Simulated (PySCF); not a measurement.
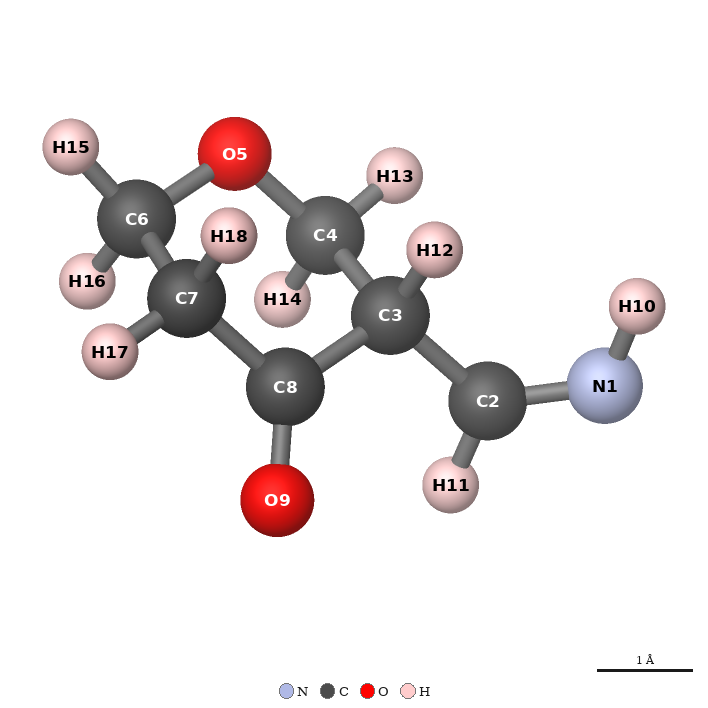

Numbered structure. Computed geometry: GFN2-xTB optimisation. No frequency run is at hand to confirm it as a minimum.

How are the neighbours of atom 7 arranged?

Answer. C7 has 4 neighbours (C6 at 1.54, C8 at 1.51, H17 at 1.09, H18 at 1.09 Å); the arrangement is tetrahedral.

How are the neighbours of atom 3 arranged?

Answer. C3 has 4 neighbours (C2 at 1.50, C4 at 1.55, C8 at 1.52, H12 at 1.10 Å); the arrangement is tetrahedral.

What is the geometry at C8?

Answer. C8 has 3 neighbours (C3 at 1.52, C7 at 1.51, O9 at 1.20 Å); the arrangement is trigonal planar.

Describe the coordination of atom 4.

Answer. C4 has 4 neighbours (C3 at 1.55, O5 at 1.40, H13 at 1.09, H14 at 1.10 Å); the arrangement is tetrahedral.

What is the dihedral angle C4–O5–C6–C7?

Answer. 61° in size, that is gauche.

Cost: the PBE0/pcSseg-1 NMR shielding run behind this (18 atoms in its input) took 55 s (wall time) on one thread of Arm Neoverse N1, with a peak memory of 0.86 GiB. The host was shared, so the time is rough.
